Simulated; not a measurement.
**Run report: Hf, geometry relaxation (part 1 of 2)**

The run: geometry relaxation of Hf (slab, 6 atoms in the cell). Method and program: DFT, PBEsol, all-electron LAPW, scalar-relativistic, no spin polarisation.

It belongs to a series of runs on one base structure; here: atoms relaxed, LAPW.

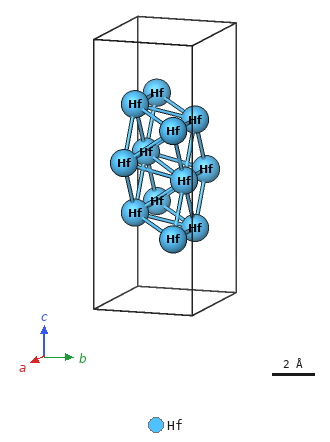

**Figure 1.** The starting structure (ball-and-stick view of the 2 × 1 repeat of the cell, with the vacuum cut short, seen slightly off an axis). An atom can appear more than once, as a periodic image.

Input file:
```yaml
crystal:
  lattice:
    - [3.1588656729, 0.0, 0.0]
    - [0.0, 4.9986711318, 0.0]
    - [0.0, 0.0, 22.3832]
  atoms:
    - { symbol: Hf, position: [0.75, 0.75, 0.3623767554] }
    - { symbol: Hf, position: [0.25, 0.25, 0.4013869528] }
    - { symbol: Hf, position: [0.25, 0.75, 0.4781961893] }
    - { symbol: Hf, position: [0.75, 0.25, 0.5218038096] }
    - { symbol: Hf, position: [0.75, 0.75, 0.5986130515] }
    - { symbol: Hf, position: [0.25, 0.25, 0.6376232414] }
kpoints:
  mp_grid: { grid: [10, 7, 1] }
scf:
  occupations: { method: fermi_dirac, width: 0.05 }
hamiltonian:
  xc: pbesol
  pseudopotentials: { kind: all_electron, lapw: { basis_error: 0.001 } }
output:
  forces: true
  stress: true
  eigenvalues: true
relax:
  f_tol: 0.01
  max_steps: 12
efield:
  axis: 3
  amplitude: 0
  dipole_correction: true
```

Run on 2 threads of Arm Neoverse V2, 24 GiB of memory available, shared host.

Launched with:
```bash
dft run input.yaml --threads 2 --pin off --max-ram 4096MiB --backend cpu --events-out ev --progress --plain --runs-dir out
```

The program's output:
```
The last accepted step is kept in [file] (removed where the run ends without a failure and the disk answers)
LAPW: plane waves up to 8.095 Å⁻¹, error target 1.0e-3 eV per atom; small_component_spin mean_spin; Hf in spheres of 1.471 Å, 36 of its electrons in bands, Dirac shells [] (how accurate: hamiltonian.pseudopotentials.lapw.basis_error, Limitations)
Engine: dft, aarch64-unknown-linux-gnu
Pseudopotentials: kind: all_electron
Pseudopotential: Hf, LAPW, valence charge 36, lapw/all_electron/scalar/gaussian/Hf, Koelling and Harmon's equation, gaussian nucleus
Functional definition: PBEsol
  exchange = pbesol_x
  correlation = pbesol_c
Crystal: 6 atoms, lattice volume = 353.434 Å³
Basis set: ecut = 249.65611476493183 eV, 3165 PW (Γ), exchange–correlation at level 2
Bands: 130, of which v1, the nominal top of the filled ones, is band 108 counted from 1 (107 counted from 0)
Symmetry: 4 space group operations
k-points: 24 of 70
Non-local potential: Hf, projectors of the file, none
Initial density: superposition of atomic densities (neutral atoms: chi_scale 0, normalization atom)
Initial wavefunctions: plane waves of lowest kinetic energy (no species holds an atomic orbital)
Functional: x = pbesol(κ = 0.804, μ = 0.12345679012345678), c = pbesol(β = 0.046)
iter 1 solved again at ethr=1.88e-2 eV; its pass at ethr=1.00e-1 eV (dr2=4.06e1 eV) is discarded
SCF iter   1: F=—  HF=-2460761.726031 eV  |F-HF|=—  |Δ(HF+E_count)|=         —  Δρ=2.79e-2  dr2=4.06e1  ethr=1.88e-2  p=0.000 e·Å  D=2.67e-13 V/Å  ΔV_dip=-0.00 eV  dr2_dipole=6.47e-14  V_vac-E_F(+/−)=6.82/6.82 eV  ⟨swp⟩=2.0  Hψ=19355  notcnv=0
efield: sawtooth ramp at fractional position 0.9500 (placed from the atoms, in the widest stretch of the axis that holds none; the zero of the levels goes with the place), width 0.1000; the density the first Hamiltonian is built on has a dipole p = 0.000 e·Å; the dipole correction subtracts the counter field D = 2.99e-13 V/Å, which shifts the + side's vacuum level by -0.00 eV against the − side's; the planar-averaged density in the ramp window peaks in size at 2.0e-6 e/Å³
preconditioner: auto → LDOS  [metal: Δε(μ)=0.026 eV  Ē_g=17.500 eV  σ=0.050 eV  W_gap=0.13  n_scr=96 (ndim 8)  ℏωp=23.7 eV  f_vac=0.588  D(μ)=5.87/eV (n_scr^D=30)  β→1.0]
SCF iter   2: F=—  HF=-2460762.474732 eV  |F-HF|=—  |Δ(HF+E_count)|=   7.49e-1  Δρ=3.44e-2  dr2=6.79e1  ethr=1.88e-2  p=0.000 e·Å  D=1.02e-8 V/Å  ΔV_dip=-0.00 eV  dr2_dipole=1.40e-15  V_vac-E_F(+/−)=1.69/1.69 eV  ⟨swp⟩=3.0  Hψ=9941  notcnv=0
iter 3 solved again at ethr=9.33e-4 eV; its pass at ethr=1.88e-2 eV (dr2=2.01e0 eV) is discarded
SCF iter   3: F=—  HF=-2460757.813744 eV  |F-HF|=—  |Δ(HF+E_count)|=    4.66e0  Δρ=8.75e-3  dr2=2.01e0  ethr=9.33e-4  p=0.000 e·Å  D=1.37e-6 V/Å  ΔV_dip=-0.00 eV  dr2_dipole=2.74e-10  V_vac-E_F(+/−)=3.67/3.67 eV  ⟨swp⟩=2.0  Hψ=15943  notcnv=0
SCF iter   4: F=—  HF=-2460757.665374 eV  |F-HF|=—  |Δ(HF+E_count)|=         —  Δρ=1.96e-3  dr2=1.02e-1  ethr=9.33e-4  p=0.000 e·Å  D=8.73e-7 V/Å  ΔV_dip=-0.00 eV  dr2_dipole=1.09e-10  V_vac-E_F(+/−)=3.68/3.68 eV  ⟨swp⟩=2.0  Hψ=9469  notcnv=0
the basis was enlarged: its passes take 2.1 MiB over the memory plan, 2 of 2 planned eigensolver slots
SCF iter   5: F=—  HF=-2460757.654272 eV  |F-HF|=—  |Δ(HF+E_count)|=   1.11e-2  Δρ=9.78e-4  dr2=3.83e-2  ethr=4.71e-5  p=0.000 e·Å  D=6.94e-7 V/Å  ΔV_dip=-0.00 eV  dr2_dipole=3.03e-11  V_vac-E_F(+/−)=3.81/3.81 eV  ⟨swp⟩=2.0  Hψ=9531  notcnv=0
SCF iter   6: F=—  HF=-2460757.651188 eV  |F-HF|=—  |Δ(HF+E_count)|=   3.08e-3  Δρ=3.87e-4  dr2=4.99e-3  ethr=1.77e-5  p=0.000 e·Å  D=5.01e-7 V/Å  ΔV_dip=-0.00 eV  dr2_dipole=1.02e-11  V_vac-E_F(+/−)=3.86/3.86 eV  ⟨swp⟩=2.0  Hψ=9444  notcnv=0
SCF iter   7: F=—  HF=-2460757.650154 eV  |F-HF|=—  |Δ(HF+E_count)|=   1.03e-3  Δρ=1.84e-4  dr2=1.14e-3  ethr=2.31e-6  p=0.000 e·Å  D=3.90e-7 V/Å  ΔV_dip=-0.00 eV  dr2_dipole=3.41e-12  V_vac-E_F(+/−)=3.89/3.89 eV  ⟨swp⟩=2.0  Hψ=9431  notcnv=0
SCF iter   8: F=—  HF=-2460757.650083 eV  |F-HF|=—  |Δ(HF+E_count)|=   7.09e-5  Δρ=5.36e-5  dr2=4.61e-5  ethr=5.29e-7  p=0.000 e·Å  D=2.07e-7 V/Å  ΔV_dip=-0.00 eV  dr2_dipole=6.08e-13  V_vac-E_F(+/−)=3.93/3.93 eV  ⟨swp⟩=3.0  Hψ=9786  notcnv=0
SCF iter   9: F=—  HF=-2460757.650096 eV  |F-HF|=—  |Δ(HF+E_count)|=   1.22e-5  Δρ=2.22e-5  dr2=7.48e-6  ethr=2.13e-8  p=0.000 e·Å  D=8.13e-8 V/Å  ΔV_dip=-0.00 eV  dr2_dipole=8.73e-15  V_vac-E_F(+/−)=3.95/3.95 eV  ⟨swp⟩=3.0  Hψ=9763  notcnv=0
SCF iter  10: F=—  HF=-2460757.650098 eV  |F-HF|=—  |Δ(HF+E_count)|=   2.24e-6  Δρ=1.54e-5  dr2=3.74e-6  ethr=3.46e-9  p=0.000 e·Å  D=3.48e-8 V/Å  ΔV_dip=-0.00 eV  dr2_dipole=4.35e-15  V_vac-E_F(+/−)=3.95/3.95 eV  ⟨swp⟩=3.0  Hψ=9754  notcnv=0
SCF iter  11: F=-2460757.650098 eV  HF=-2460757.650098 eV  |F-HF|=3.11e-7  |Δ(HF+E_count)|=   2.44e-7  Δρ=7.70e-6  dr2=8.21e-7  ethr=1.73e-9  p=0.000 e·Å  D=1.46e-8 V/Å  ΔV_dip=-0.00 eV  dr2_dipole=1.40e-15  V_vac-E_F(+/−)=3.95/3.95 eV  ⟨swp⟩=3.0  Hψ=9497  notcnv=0
SCF 1 converged in 11 iterations: F = -2460757.650098 eV  dr2 = 8.21e-7
relax step   1: F+E_penalty+E_count = -2460757.65009770 eV  Δ(F+E_penalty+E_count) = +0.000e0 eV  max|allowed force component| = 6.305e-3 eV/Å  Δτ_max = 0.0000 Å  (11 SCF iters, dr2 threshold 2.50e-6 eV, accepted)
Initial density: handed on by an earlier stage of this run
Initial wavefunctions: those handed on with the density
iter 1 solved again at ethr=3.84e-10 eV; its pass at ethr=1.00e-1 eV (dr2=8.29e-7 eV) is discarded
SCF iter   1: F=—  HF=-2460757.650098 eV  |F-HF|=—  |Δ(HF+E_count)|=         —  Δρ=7.68e-6  dr2=8.29e-7  ethr=3.84e-10  p=0.000 e·Å  D=1.46e-8 V/Å  ΔV_dip=-0.00 eV  dr2_dipole=1.39e-15  V_vac-E_F(+/−)=3.95/3.95 eV  ⟨swp⟩=2.0  Hψ=13157  notcnv=0
efield: sawtooth ramp at fractional position 0.9500 (handed on by an earlier solve), width 0.1000; the density the first Hamiltonian is built on has a dipole p = 0.000 e·Å; the dipole correction subtracts the counter field D = 1.45e-8 V/Å, which shifts the + side's vacuum level by -0.00 eV against the − side's; the planar-averaged density in the ramp window peaks in size at 1.6e-6 e/Å³
preconditioner: auto → LDOS  [metal: Δε(μ)=0.006 eV  Ē_g=17.700 eV  σ=0.050 eV  W_gap=0.03  n_scr=96 (ndim 8)  ℏωp=23.7 eV  f_vac=0.594  D(μ)=7.85/eV (n_scr^D=38)  β→1.0]
SCF iter   2: F=—  HF=-2460757.650098 eV  |F-HF|=—  |Δ(HF+E_count)|=   5.74e-7  Δρ=4.87e-6  dr2=3.09e-7  ethr=3.84e-10  p=0.000 e·Å  D=1.88e-9 V/Å  ΔV_dip=-0.00 eV  dr2_dipole=1.46e-15  V_vac-E_F(+/−)=3.95/3.95 eV  ⟨swp⟩=3.0  Hψ=9569  notcnv=0
SCF iter   3: F=-2460757.650098 eV  HF=-2460757.650098 eV  |F-HF|=8.10e-8  |Δ(HF+E_count)|=   1.36e-7  Δρ=2.51e-6  dr2=9.79e-8  ethr=1.43e-10  p=0.000 e·Å  D=9.44e-10 V/Å  ΔV_dip=-0.00 eV  dr2_dipole=2.01e-16  V_vac-E_F(+/−)=3.95/3.95 eV  ⟨swp⟩=2.3  Hψ=9420  notcnv=0
SCF 2 converged in 3 iterations: F = -2460757.650098 eV  dr2 = 9.79e-8
relax step   2: F+E_penalty+E_count = -2460757.65009825 eV  Δ(F+E_penalty+E_count) = -5.513e-7 eV  max|allowed force component| = 6.363e-3 eV/Å  Δτ_max = 0.0000 Å  (3 SCF iters, accepted)
```

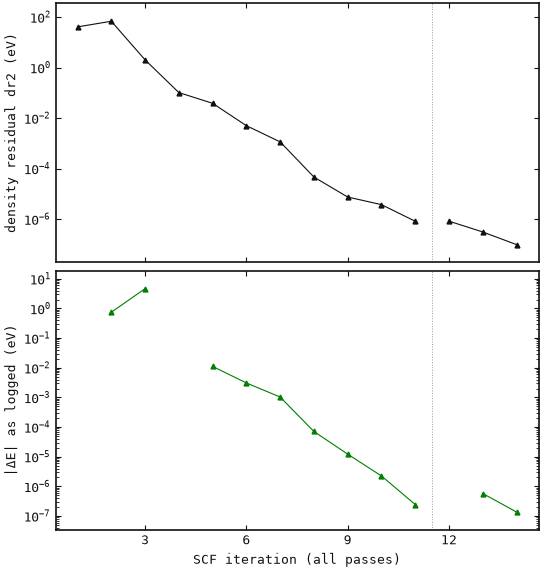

**Figure 2.** Convergence of the self-consistent field: density residual dr2 and size of the energy change against the SCF iteration. The dotted lines part the SCF passes of the relaxation: geometry steps, rejected trials and re-solves on a re-selected basis. The passes take 11 and 3 iterations.

```
SCF converged after 3 iterations
Free energy (F): -2460757.650098 eV
Harris-Foulkes:  -2460757.650098 eV  (|F-HF|=8.10e-8)
Internal energy: -2460757.586589 eV  (E = F + TS)
E sigma→0 (E₀):  -2460757.618343 eV
Entropy (-TS):   -0.063510 eV (-10.585 meV/atom)
Fermi energy:    5.251333 eV
Dipole field:    D = 0.000000 V/Å  (p = 0.000000 e·Å, saw-weighted, corrected)
Work function:   Φ+ = 3.9525 eV   Φ− = 3.9525 eV
Levels:          The Fermi level and band energies are counted from a zero that moves with the ramp; work functions are not
--- Per-component energies (eV) ---
  E_band       = -13822.558127
  E_kinetic    = 2737804.096829
  E_xc         = -49740.878208
  E_efield     = 0.000000  (sawtooth field / dipole correction)
  E_electrostatic = -5148820.805210  (all electrons and nuclei)
  E_smearing   = -0.063510  (= −TS)
  E_closure    = 0.000000  (closes the sum)
  E_atoms      = -2460714.227277  (free atoms, spherical and without spin; not in F)
  Σ components = -2460757.650098   (vs F -2460757.650098, Δ=0.00e0)
  Basis errors (estimates in eV, not in F): energy 3.3e-4 per atom: plane waves 3.0e-4 (1.7e-4 summed), levels above the bands 1.6e-47, relativity 5.0e-8, radial functions 2.2e-5, core shells 1.1e-6; eigenvalues (radial functions only) 2.1e-7; not estimated: angular momenta, meshes, grids; target (lapw.basis_error) 1.0e-3; muffin-tin radii Hf 1.471 Å
--- Forces (eV/Å), atoms counted from 1 ---
  atom   1  Hf     0.00000000    -0.00000000    -0.00636242
  atom   2  Hf    -0.00000000     0.00000000     0.00021410
  atom   3  Hf    -0.00000000     0.00000000     0.00156984
  atom   4  Hf     0.00000000    -0.00000000    -0.00156975
  atom   5  Hf     0.00000000    -0.00000000    -0.00021488
  atom   6  Hf    -0.00000000     0.00000000     0.00636310
  max |Σ_I F_I| component: 9.50e-10 eV/Å
--- Stress (GPa, compression-positive) ---
       -2.061441       0.000000       0.000000
        0.000000      -0.986854       0.000000
        0.000000       0.000000       0.018294
  P = ⅓ Tr σ = -1.0100 GPa (-10.100 kbar)
--- Band table (eV; the first three rows and the last of 24) ---
```

Cost: the run behind this (6 atoms in its input) took 7.4 min (wall time) on 2 threads of Arm Neoverse V2. The machine was shared, and the program was a development build.
